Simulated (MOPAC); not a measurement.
# C4H8Br2 (2,3-dibromobutane): PM6-DH2X

Aim: the vertical ionisation energy of C4H8Br2 (2,3-dibromobutane) at PM6-DH2X, from 2 runs. 

The calculation is run with MOPAC 23.2.5.

7 further runs of the same task are left out: 1 that didn't finish, 6 set aside as unsound or not needed.

## Step 1: The molecule

C4H8Br2: 14 atoms, total charge 0, spin state singlet. As SMILES, `CC(Br)C(C)Br`. Geometry: optimised at PM6-DH2X. This is one conformer, not always the lowest.

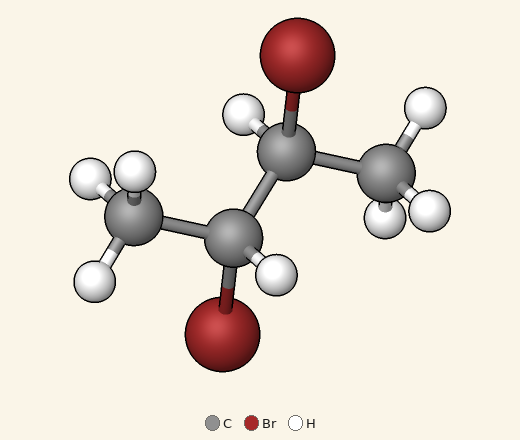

The structure, seen from a chosen angle (carbon grey, bromine red, hydrogen white).

## Step 2: Vibrational wavenumbers at PM6-DH2X

The input, mol.mop:

```
pm6-dh2x force thermo(200,600,200) threads=1 aux(precision=6)
job C4H8Br2

C -0.095812 1 0.320189 1 1.928727 1
C 0.316383 1 -0.319852 1 0.621159 1
Br 2.306497 1 -0.131665 1 0.449469 1
C -0.314943 1 0.318811 1 -0.613982 1
C 0.096099 1 -0.322497 1 -1.921303 1
Br -2.305172 1 0.132763 1 -0.441598 1
H 0.043626 1 1.410219 1 1.930720 1
H -1.155813 1 0.130028 1 2.160421 1
H 0.478942 1 -0.074730 1 2.779722 1
H 0.146340 1 -1.421923 1 0.640350 1
H -0.143876 1 1.420716 1 -0.633861 1
H -0.046777 1 -1.412086 1 -1.923371 1
H 1.156825 1 -0.135676 1 -2.152390 1
H -0.477031 1 0.074121 1 -2.772599 1
```

Command:

```console
mopac mol.mop
```

mol.out, cut to the lines that bear on the results:

```text
MOPAC v23.2.5
PM6-DH2X CALCULATION RESULTS
[...]
           Empirical Formula: C4 H8 Br2  =    14 atoms
      MOLECULAR POINT GROUP   :   Ci
[...]
 DIPOLE           X         Y         Z       TOTAL
 POINT-CHG.     0.002    -0.001     0.002     0.003
 HYBRID        -0.000    -0.000    -0.000     0.000
 SUM            0.002    -0.001     0.002     0.003
          GRADIENT NORM =   0.01422
[...]
          ZERO POINT ENERGY      64.289 KCAL/MOL
[...]
 FREQUENCY            43.80         C  1 -- C  2          +9.2% (999.0%)      0.0%
[...]
 FREQUENCY           154.40         C  1 -- H  7          +8.8% (270.1%)     24.2%
[...]
 FREQUENCY          2688.73         C  1 -- H  7         +27.5% ( 54.3%)     99.1%
[...]
 FREQUENCY          2694.58         C  1 -- H  7         +19.8% ( 45.6%)     99.3%
[...]
 FREQUENCY          2784.04         C  5 -- H 12         +18.5% ( 41.5%)     96.0%
[...]
 FREQUENCY          2785.30         C  1 -- H  7         +18.2% ( 41.2%)     95.9%
[...]
   TEMP. (K)   PARTITION FUNCTION   H.O.F.    ENTHALPY  HEAT CAPACITY ENTROPY
                                   KCAL/MOL   CAL/MOLE    CAL/K/MOL  CAL/K/MOL
 298.00  VIB.     0.1318D+03                  3337.7103    21.7052    20.8999
         ROT.     0.8691D+06                   888.2803     2.9808    30.1563
         INT.     0.1145D+09                  4225.9906    24.6860    51.0562
         TRA.     0.3067D+28                  1480.4672     4.9680    42.0102
         TOT.                      -26.367    5706.4578    29.6540    93.0664
 200.00  VIB.     0.2023D+02                  1533.8255    15.2231    13.6452
         ROT.     0.4779D+06                   596.1613     2.9808    28.9677
[...]
           FORCE CONSTANT IN CARTESIAN COORDINATES (Millidynes/A)
    ATOM   CHEMICAL       X               Y               Z
   NUMBER   SYMBOL  FORCE CONSTANT  FORCE CONSTANT  FORCE CONSTANT
      1       C        7.182277        6.350153        6.327833
      2       C        7.234600        4.427418        6.725658
      3      Br        0.669303        2.687164        0.291684
      4       C        7.234600        4.427418        6.725658
      5       C        7.182277        6.350153        6.327833
      6      Br        0.669303        2.687164        0.291684
      7       H        1.294129        0.964748        3.118661
      8       H        1.238691        3.509284        0.575430
      9       H        1.271569        1.635921        2.469789
     10       H        1.201337        1.106825        3.154575
[...]
 * JOB ENDED NORMALLY *
[...]
```

It took 0.46 s on 1 thread of Arm Neoverse N1, shared host.

## Step 3: The doublet cation: the energy at PM6-DH2X

The input, job.mop:

```
pm6-dh2x doublet 1scf disp charge=1 aux(precision=6) threads=1
C4H8Br2

C -0.095812 1 0.320189 1 1.928727 1
C 0.316383 1 -0.319852 1 0.621159 1
Br 2.306497 1 -0.131665 1 0.449469 1
C -0.314943 1 0.318811 1 -0.613982 1
C 0.096099 1 -0.322497 1 -1.921303 1
Br -2.305172 1 0.132763 1 -0.441598 1
H 0.043626 1 1.410219 1 1.930720 1
H -1.155813 1 0.130028 1 2.160421 1
H 0.478942 1 -0.074730 1 2.779722 1
H 0.146340 1 -1.421923 1 0.640350 1
H -0.143876 1 1.420716 1 -0.633861 1
H -0.046777 1 -1.412086 1 -1.923371 1
H 1.156825 1 -0.135676 1 -2.152390 1
H -0.477031 1 0.074121 1 -2.772599 1
```

Command:

```console
mopac job.mop
```

job.out, cut to the lines that bear on the results:

```text
MOPAC v23.2.5
PM6-DH2X CALCULATION RESULTS
[...]
           Empirical Formula: C4 H8 Br2  =    14 atoms
      MOLECULAR POINT GROUP   :   Ci
[...]
     SCF FIELD WAS ACHIEVED
[...]
                              SUM =        207.82661 KCAL/MOL = FINAL HEAT OF FORMATION
          TOTAL ENERGY            =      -1045.67511 EV
          ELECTRONIC ENERGY       =      -4244.00157 EV
          CORE-CORE REPULSION     =       3198.32646 EV
          COSMO AREA              =        156.44 SQUARE ANGSTROMS
          COSMO VOLUME            =        158.87 CUBIC ANGSTROMS
          IONIZATION POTENTIAL    =         14.460211 EV
          ALPHA SOMO LUMO (EV)    =        -14.461 -6.456
          BETA  SOMO LUMO (EV)    =        -14.460 -9.560
          NO. OF ALPHA ELECTRONS  =         19
          NO. OF BETA  ELECTRONS  =         18
          MOLECULAR WEIGHT        =        215.9152         POINT GROUP:  Ci
[...]
              NET ATOMIC CHARGES AND DIPOLE CONTRIBUTIONS
  ATOM NO.   TYPE          CHARGE      No. of ELECS.   s-Pop       p-Pop       d-Pop
    1          C          -0.496892        4.4969     1.08730     3.40959
    2          C          -0.101158        4.1012     1.11591     2.98525
    3         Br          -0.031365        7.0314     1.99210     5.03043     0.00883
    4          C           0.076037        3.9240     1.15530     2.76866
    5          C          -0.535589        4.5356     1.09239     3.44319
    6         Br           0.495441        6.5046     1.98628     4.50831     0.00997
    7          H           0.187657        0.8123     0.81234
    8          H           0.162047        0.8380     0.83795
    9          H           0.215191        0.7848     0.78481
   10          H           0.191696        0.8083     0.80830
   11          H           0.195581        0.8044     0.80442
   12          H           0.203200        0.7968     0.79680
[...]
 DIPOLE           X         Y         Z       TOTAL
 POINT-CHG.    -5.637     0.526    -2.025     6.013
 HYBRID        -0.321     0.028    -0.044     0.325
 SUM           -5.957     0.554    -2.069     6.331
[...]
                    (S**2)  =    0.756343
[...]
 * JOB ENDED NORMALLY *
[...]
```

It took 0.42 s on 1 thread of Arm Neoverse N1, shared host.

## Step 4: Outcome

At PM6-DH2X:

| quantity | value |
| --- | --- |
| run 2, PM6-DH2X: heat of formation | -26.4 kcal/mol |
| run 2, PM6-DH2X: lowest harmonic wavenumber | 44 cm⁻¹ |
| run 2, PM6-DH2X: highest harmonic wavenumber | 2785 cm⁻¹ |
| run 2, PM6-DH2X: zero-point energy | 269.0 kJ/mol |
| doublet cation: total energy | -38.42785 Eh |
| doublet cation: HOMO energy (over α and β) | -14.46 eV |
| doublet cation: LUMO energy (over α and β) | -9.56 eV |
| doublet cation: dispersion energy | -5.06 kJ/mol |
| doublet cation: heat of formation | 207.8 kcal/mol |
| doublet cation: ⟨S²⟩ | 0.756 |
| vertical ionisation energy (to the doublet cation) | 10.156 eV |

**Reading.** Removing an electron at fixed nuclei costs 10.16 eV (980 kJ/mol). All 36 modes (run 2, PM6-DH2X) are real, so the shape is a minimum at this level.
